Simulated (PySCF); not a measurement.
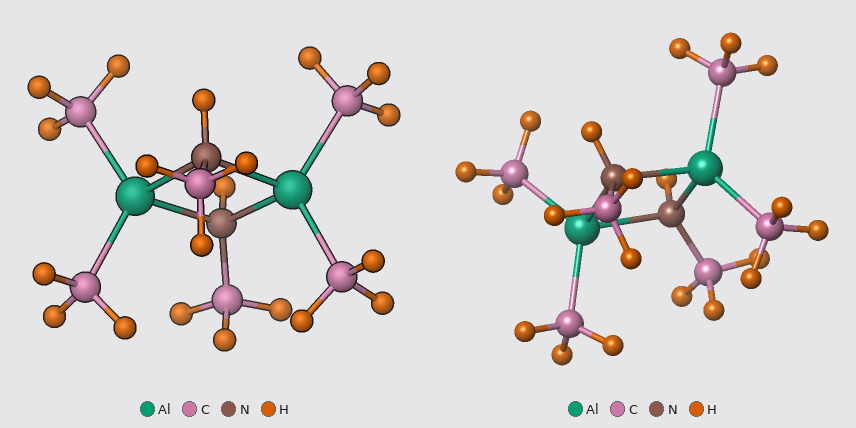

The picture comes from a calculation with PySCF.

The same structure drawn twice, from different directions.

What does the picture show?

The molecule is C6H20Al2N2. Coordination, clear cases only: 6 C tetrahedral.

Run time: the PBE0-D3(BJ)/def2-SVP geometry optimisation behind this (30 atoms in its input) took 11 min of wall time on 2 threads of AMD EPYC 7R43, with a peak memory of 1.5 GiB. The host was shared, so the time is rough.
